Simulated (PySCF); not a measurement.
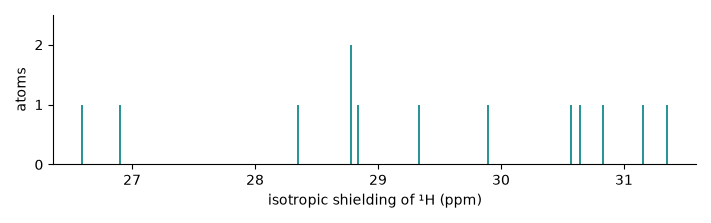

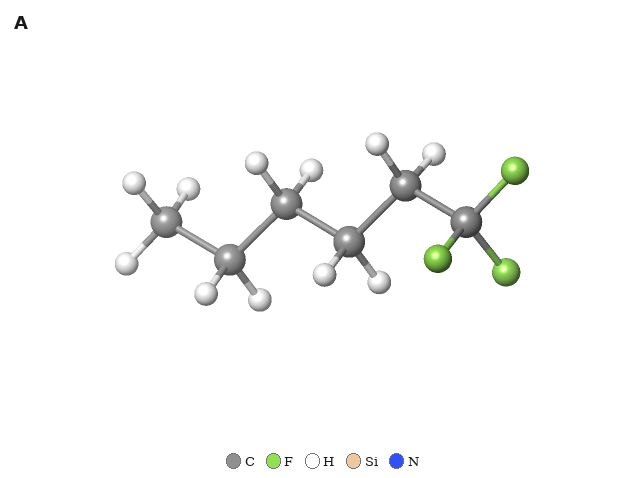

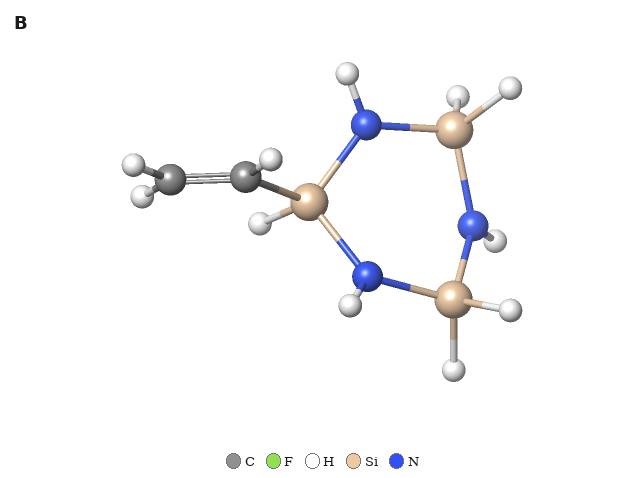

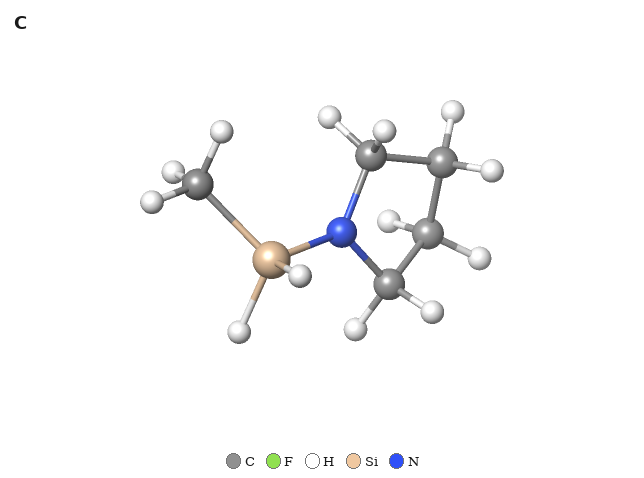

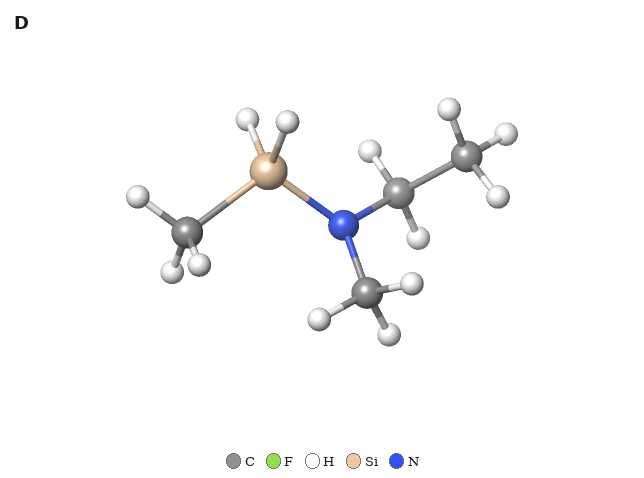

The sticks are computed shieldings of one of the molecules, for one fixed geometry (PBE0-D3(BJ)/def2-SVP) with near-equal lines merged to their mean. Low shielding means a high chemical shift. Method: GIAO ωB97X-D/pcSseg-1 NMR shielding, non-relativistic, gas phase (PySCF 2.14.0).

Match the spectrum to a structure.

D, `CCN(C)[SiH2]C`. Its 13 H atoms give lines at 26.60, 26.90, 28.35, 28.78 (2 atoms), 28.84, 29.34, 29.89, 30.57, 30.64, 30.83, 31.16, 31.35 ppm.

Time and hardware: 4 timed runs behind this (wB97X-D/pcSseg-1 NMR shielding; inputs of 19 to 20 atoms) needed 25 to 37 s of wall time each, on one thread of various AMD EPYC and Arm Neoverse processors. The hosts were shared with other jobs, which can slow a run.
